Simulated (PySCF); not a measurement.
## Spin–spin coupling calculation of C3H12B2N2O

- system: C3H12B2N2O
- method: B97-D/6-311G** indirect spin-spin coupling, non-relativistic, gas phase (PySCF 2.14.0)

Some settings of this run were made unusual or wrong on purpose. The geometry comes from this level: GFN2-xTB.

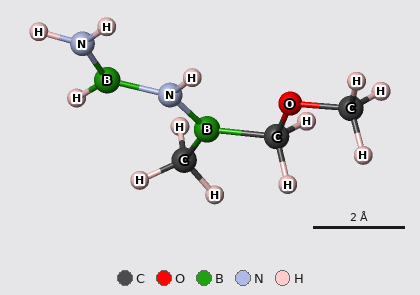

Fig. 1: The structure as given in the input (ball-and-stick view, seen at a tilt). Bond lengths as drawn: B–C 1.59 to 1.61 Å, B–H 1.17 Å, B–N 1.39 to 1.43 Å, C–H 1.09 to 1.10 Å, C–O 1.40 to 1.42 Å and H–N 1.00 to 1.01 Å.

### The input
```
{"job": {"kind": "j", "xc": "B97-D", "basis": "6-311G**", "scf": {"guess": "1e", "max_cycle": 80}}, "charge": 0, "multiplicity": 1}
C     -2.963341     1.390180    -0.260940
O     -1.616404     1.015331    -0.197277
C     -1.424412    -0.395053    -0.264275
B      0.128681    -0.788869    -0.170102
C      0.533700    -2.321787    -0.151628
N      1.053759     0.253037    -0.088955
B      2.483568     0.261779    -0.008417
N      3.148710     1.481995     0.076820
H     -3.539430     0.955457     0.567295
H     -3.424144     1.073173    -1.206487
H     -2.998080     2.476766    -0.190510
H     -1.861513    -0.773195    -1.203823
H     -1.998913    -0.874588     0.545575
H     -0.262982    -2.972982    -0.503551
H      0.774623    -2.631019     0.864080
H      1.417972    -2.518808    -0.750720
H      0.623073     1.170185    -0.087653
H      3.099734    -0.731343    -0.016750
H      4.147489     1.572028     0.128676
H      2.672763     2.368394     0.096212
```

The first line tells a small driver script what to run in PySCF; the rest is the geometry in Å.

Machine: 1 CPU thread, shared host.

Launched with:
```bash
OMP_NUM_THREADS=1 python <driver script> task.json out
```

### The program's output
```
final grid: 153696 points
cycle   1  E = -241.6024119043  dE =  2.493e-01  |g| = 1.049e+01  |ddm| = 7.207e+01
cycle   2  E = -200.1577206632  dE =  4.144e+01  |g| = 1.950e+01  |ddm| = 7.352e+01
cycle   3  E = -268.8806606275  dE = -6.872e+01  |g| = 1.444e+01  |ddm| = 1.828e+01
cycle   4  E = -297.1093737480  dE = -2.823e+01  |g| = 1.235e+01  |ddm| = 9.607e+00
cycle   5  E = -314.0564075668  dE = -1.695e+01  |g| = 1.118e+01  |ddm| = 6.694e+00
cycle   6  E = -312.0016804328  dE =  2.055e+00  |g| = 1.011e+01  |ddm| = 7.266e+00
cycle   7  E = -334.8890220676  dE = -2.289e+01  |g| = 7.864e+00  |ddm| = 9.423e+00
cycle   8  E = -324.2949671738  dE =  1.059e+01  |g| = 8.031e+00  |ddm| = 1.468e+01
cycle   9  E = -352.1850377483  dE = -2.789e+01  |g| = 3.617e+00  |ddm| = 1.440e+01
cycle  10  E = -327.4985707801  dE =  2.469e+01  |g| = 5.857e+00  |ddm| = 2.992e+01
cycle  11  E = -335.2463705491  dE = -7.748e+00  |g| = 6.085e+00  |ddm| = 3.249e+01
cycle  12  E = -355.5220358339  dE = -2.028e+01  |g| = 1.270e+00  |ddm| = 1.290e+01
cycle  13  E = -355.6222678596  dE = -1.002e-01  |g| = 1.121e+00  |ddm| = 1.264e+00
cycle  14  E = -355.8708802907  dE = -2.486e-01  |g| = 5.098e-01  |ddm| = 8.133e-01
cycle  15  E = -355.9219134069  dE = -5.103e-02  |g| = 1.596e-01  |ddm| = 3.584e-01
cycle  16  E = -355.9279339857  dE = -6.021e-03  |g| = 9.494e-02  |ddm| = 2.042e-01
cycle  17  E = -355.9296574181  dE = -1.723e-03  |g| = 3.988e-02  |ddm| = 8.425e-02
cycle  18  E = -355.9300087100  dE = -3.513e-04  |g| = 8.609e-03  |ddm| = 3.179e-02
cycle  19  E = -355.9300270981  dE = -1.839e-05  |g| = 2.037e-03  |ddm| = 7.694e-03
cycle  20  E = -355.9300281244  dE = -1.026e-06  |g| = 5.557e-04  |ddm| = 1.766e-03
cycle  21  E = -355.9300281905  dE = -6.608e-08  |g| = 1.679e-04  |ddm| = 4.760e-04
cycle  22  E = -355.9300281967  dE = -6.263e-09  |g| = 5.750e-05  |ddm| = 1.589e-04
cycle  23  E = -355.9300281975  dE = -7.254e-10  |g| = 1.758e-05  |ddm| = 4.373e-05
converged SCF energy = -355.9300281975

Indirect spin-spin couplings (Hz)
  i      j    bonds     total        FC       PSO       DSO        SD
  0 C    1 O    1     27.417    27.440     0.087    -0.110         -
  0 C    2 C    2     -4.009    -3.562    -0.407    -0.040         -
  0 C    3 B    3      6.765     6.695     0.115    -0.093     0.048
  0 C    4 C    4      0.267     0.269     0.048    -0.049         -
  0 C    5 N    4      0.197     0.183    -0.004     0.022    -0.005
  0 C    8 H    1    122.781   121.647     0.338     0.795         -
  0 C    9 H    1    122.906   121.773     0.339     0.794         -
  0 C   10 H    1    125.856   124.736     0.362     0.758         -
  0 C   11 H    3      2.467     2.541    -0.057    -0.018         -
  0 C   12 H    3      2.736     2.805    -0.062    -0.006         -
  0 C   15 H    5      0.176     0.213     0.189    -0.226         -
  1 O    2 C    1     28.974    29.410    -0.306    -0.129         -
  1 O    3 B    2     -4.774    -4.781     0.015    -0.030     0.022
  1 O    4 C    3     -1.705    -1.762     0.034     0.023         -
  1 O    5 N    3      1.700     1.749    -0.065     0.015    -0.000
  1 O    8 H    2     -1.111    -0.557    -0.703     0.149         -
  1 O    9 H    2     -1.133    -0.586    -0.696     0.149         -
  1 O   10 H    2    -10.419    -9.810    -0.695     0.086         -
  1 O   11 H    2     -1.400    -0.809    -0.678     0.086         -
  1 O   12 H    2     -1.304    -0.699    -0.691     0.086         -
  1 O   13 H    4     -0.284    -0.341    -0.039     0.096         -
  1 O   15 H    4     -0.846    -0.874    -0.091     0.119         -
  1 O   16 H    4      1.624     1.803     0.247    -0.426         -
  1 O   17 H    5     -0.544    -0.541    -0.089     0.086         -
  2 C    3 B    1     70.523    71.149    -1.423     0.313     0.484
  2 C    4 C    2     10.138    10.223    -0.117     0.032         -
  2 C    5 N    2      0.550     0.420     0.140    -0.014     0.005
  2 C    6 B    3      3.205     3.111     0.110    -0.060     0.045
  2 C    8 H    3      2.119     2.189    -0.049    -0.021         -
  2 C    9 H    3      1.966     2.040    -0.045    -0.029         -
  2 C   10 H    3      9.978    10.157     0.421    -0.600         -
  2 C   11 H    1    113.186   111.799     0.365     1.022         -
  2 C   12 H    1    113.328   111.946     0.360     1.022         -
  2 C   13 H    3      3.913     3.818    -0.108     0.203         -
  2 C   14 H    3      0.054     0.067     0.073    -0.086         -
  2 C   15 H    3      4.741     4.774     0.184    -0.218         -
  2 C   16 H    3      4.658     4.691    -0.237     0.205         -
  3 B    4 C    1     68.795    69.499    -1.336     0.246     0.386
  3 B    5 N    1    -31.600   -33.875     2.647    -0.119    -0.253
  3 B    6 B    2      2.890     2.800     0.110    -0.070     0.050
  3 B    7 N    3     -2.686    -2.419    -0.163     0.035    -0.139
  3 B    8 H    4     -0.267    -0.244     0.202    -0.241     0.015
  3 B    9 H    4     -0.286    -0.261     0.206    -0.247     0.017
  3 B   10 H    4      0.582     0.649     0.287    -0.357     0.004
  3 B   11 H    2     -3.032    -3.070    -0.146     0.058     0.127
  3 B   12 H    2     -3.013    -3.024    -0.160     0.052     0.118
  3 B   13 H    2     -5.974    -5.705    -0.225    -0.100     0.056
  3 B   14 H    2     -4.771    -4.892    -0.005    -0.036     0.162
  3 B   15 H    2     -6.085    -5.990    -0.100    -0.088     0.093
  3 B   16 H    2     -6.294    -4.984    -0.796    -0.408    -0.106
  3 B   17 H    3      1.315     1.497    -0.147    -0.003    -0.032
  3 B   18 H    4      0.860     0.900     0.410    -0.449    -0.002
  3 B   19 H    4     -0.302    -0.332     0.326    -0.310     0.013
  4 C    5 N    2     -1.583    -1.757     0.189    -0.003    -0.012
  4 C    6 B    3      3.714     3.752    -0.055     0.022    -0.006
  4 C   10 H    5      0.300     0.336     0.183    -0.219         -
  4 C   11 H    3     -0.087    -0.075    -0.036     0.024         -
  4 C   12 H    3      0.022     0.024    -0.051     0.049         -
  4 C   13 H    1    106.741   104.420     1.705     0.616         -
  4 C   14 H    1    101.889    99.460     1.799     0.630         -
  4 C   15 H    1    106.010   103.735     1.645     0.630         -
  4 C   16 H    3      6.046     6.214     0.288    -0.456         -
  4 C   17 H    4      1.131     1.078    -0.123     0.176         -
  5 N    6 B    1    -30.173   -31.689     1.766    -0.113    -0.137
  5 N    7 N    2     -0.111    -0.050    -0.124    -0.000     0.064
  5 N   11 H    3     -0.170    -0.208    -0.053     0.085     0.005
  5 N   12 H    3     -0.340    -0.384    -0.057     0.093     0.007
  5 N   13 H    3     -3.000    -3.084    -0.048     0.135    -0.003
  5 N   14 H    3     -0.053    -0.099     0.030     0.026    -0.010
  5 N   15 H    3     -0.737    -0.848     0.108    -0.018     0.021
  5 N   16 H    1    -60.170   -56.925    -2.452    -0.442    -0.352
  5 N   17 H    2     -5.053    -5.355     0.239     0.044     0.019
  5 N   18 H    3     -3.642    -3.729    -0.127     0.224    -0.010
  5 N   19 H    3     -1.887    -2.080     0.161    -0.011     0.043
  6 B    7 N    1    -36.424   -38.551     2.505    -0.087    -0.290
  6 B   13 H    4      0.488     0.558     0.251    -0.313    -0.009
  6 B   14 H    4     -0.259    -0.213    -0.090     0.060    -0.016
  6 B   15 H    4      0.255     0.276    -0.284     0.284    -0.022
  6 B   16 H    2     -3.431    -2.629    -0.243    -0.495    -0.064
  6 B   17 H    1    136.248   135.746    -0.988     1.102     0.387
  6 B   18 H    2      1.249     2.470    -0.161    -0.935    -0.125
  6 B   19 H    2     -2.619    -1.377    -0.191    -0.910    -0.140
  7 N   16 H    3     -2.924    -3.115     0.177    -0.043     0.057
  7 N   17 H    2     -5.494    -5.929     0.311     0.099     0.025
  7 N   18 H    1    -74.216   -70.855    -2.623    -0.253    -0.485
  7 N   19 H    1    -69.814   -66.321    -2.740    -0.275    -0.478
  8 H    9 H    2     -8.461    -8.222     2.102    -2.342         -
  8 H   10 H    2    -10.860   -10.560     2.231    -2.531         -
  8 H   11 H    4      0.565     0.705     0.493    -0.633         -
  8 H   12 H    4      0.462     0.229    -1.378     1.610         -
  8 H   15 H    6     -0.151    -0.015     0.657    -0.793         -
  8 H   16 H    6     -0.152    -0.030     0.500    -0.622         -
  9 H   10 H    2    -10.765   -10.464     2.237    -2.538         -
  9 H   11 H    4      0.501     0.285    -1.318     1.533         -
  9 H   12 H    4      0.559     0.696     0.478    -0.614         -
 10 H   11 H    4     -0.792    -0.427     1.465    -1.830         -
 10 H   12 H    4     -0.762    -0.399     1.454    -1.817         -
 11 H   12 H    2    -15.482   -15.455     1.523    -1.550         -
 11 H   13 H    4      0.207     0.005    -0.846     1.048         -
 11 H   14 H    4      1.378     1.546     0.913    -1.081         -
 11 H   15 H    4      0.216     0.318     0.514    -0.616         -
 11 H   16 H    4     -0.597    -0.415     0.709    -0.892         -
 11 H   17 H    5     -0.166    -0.042     0.591    -0.715         -
 11 H   18 H    6     -0.252    -0.091     0.755    -0.917         -
 11 H   19 H    6     -0.199    -0.086     0.482    -0.595         -
 12 H   13 H    4      0.200     0.062    -0.535     0.673         -
 12 H   14 H    4      0.939     0.909    -0.145     0.175         -
 12 H   15 H    4      0.533     0.730     1.085    -1.282         -
 12 H   16 H    4     -0.637    -0.438     0.794    -0.993         -
 12 H   17 H    5     -0.161    -0.034     0.610    -0.738         -
 12 H   18 H    6     -0.242    -0.078     0.766    -0.929         -
 12 H   19 H    6     -0.199    -0.083     0.499    -0.615         -
 13 H   14 H    2    -13.904   -13.850     2.456    -2.511         -
 13 H   15 H    2    -11.845   -11.756     2.496    -2.586         -
 13 H   16 H    4      0.385     0.688     1.364    -1.667         -
 13 H   17 H    5      0.381     0.495     0.743    -0.857         -
 14 H   15 H    2    -15.535   -15.500     2.377    -2.412         -
 14 H   16 H    4     -1.252    -0.975     1.314    -1.591         -
 14 H   17 H    5      0.189     0.090    -0.511     0.611         -
 14 H   18 H    6     -0.207    -0.088     0.511    -0.630         -
 14 H   19 H    6     -0.215    -0.067     0.651    -0.799         -
 15 H   16 H    4     -0.951    -0.646     1.449    -1.754         -
 15 H   17 H    5      0.627     0.304    -1.471     1.794         -
 16 H   17 H    3      6.638     7.227     2.170    -2.759         -
 16 H   18 H    4     -0.340     0.050     1.684    -2.074         -
 16 H   19 H    4      0.247    -0.078    -1.821     2.146         -
 17 H   18 H    3      3.369     3.689     0.370    -0.689         -
 17 H   19 H    3      8.408     9.156     2.436    -3.185         -
 18 H   19 H    2     -5.219    -5.449     5.655    -5.425         -
```

### Outcome

```csv
quantity,value
outcome,converged
total energy,−355.930028 hartree
HOMO,−5.58 eV
LUMO,−0.32 eV
dipole moment,1.68 D
wall time,2.2 min
peak memory,0.81 GiB
```

### Diagnosis

Some settings of this run were drawn to be unusual or wrong. It converged; results that depend on the unusual settings are not reference values.

Hardware used: one thread of Arm Neoverse N1. The machine was shared with other jobs.
